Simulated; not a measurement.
The U⁷⁵⁺ ion in the configuration [Ne] 3s2 3p5 (3p1/2: 2, 3p3/2: 3). Level of theory: Dirac Kohn-Sham, PBE, spin-unpolarised, spherical densities, point nucleus. Computed with the in-house radial solver.

```
Z 92
configuration [Ne] 3s2 3p5 4s0 3d0 4p0
relativity Dirac
functional pbe,pbe
spin unpolarised
j_filling energy
nucleus point
c 137.035999084
```

Wanted: the large and small radial components of the 3p1/2 spinor.

The spinor has κ = 1: the large component has l = 1 and 1 radial node (r = 0.0561 bohr), the small one has l = 0. The small component carries 1.2 % of the norm; ⟨r⟩ = 0.129 bohr and the eigenvalue is −10.86 keV.

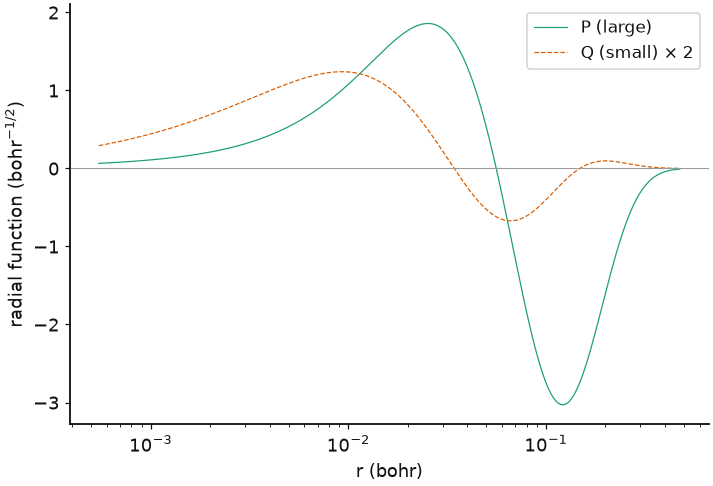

Time and hardware: the run behind this took 0.07 s of wall time on one thread (processor not recorded).
